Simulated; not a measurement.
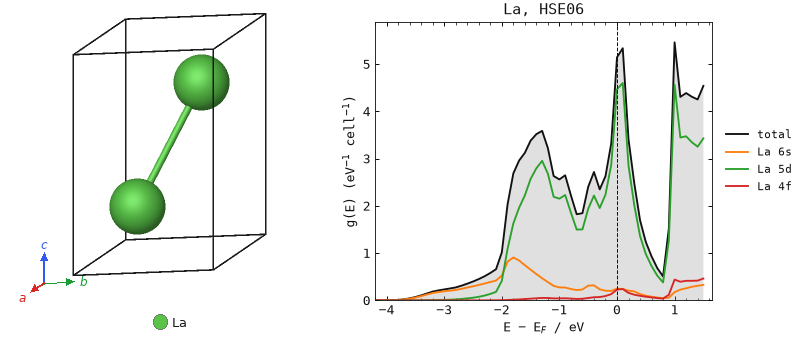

Density of states of La, space group P6_3/mmc (No. 194), 2 atoms in the cell, hcp type, beside the structure. Method: DFT HSE06, scalar-relativistic, plane waves, PAW, no spin polarisation, 6×6×4 k mesh. Energies are counted from the Fermi level. The partial curves are projected on Löwdin-orthogonalised atomic shells.

It is a metal. The density of states at the Fermi level isn't well fixed here: it changes fast, and within 0.3 eV it runs from 2.3 to 5.3 per eV and cell. By projected weight, the states within 0.3 eV of the Fermi level are La 5d (85 %).

The run has no spin polarisation, and a density of states this high at the Fermi level may favour a magnetic state.

The HSE06 single point behind this (2 atoms in its input) needed 14 min (wall time) on 4 threads (processor not recorded). The program was a development build.
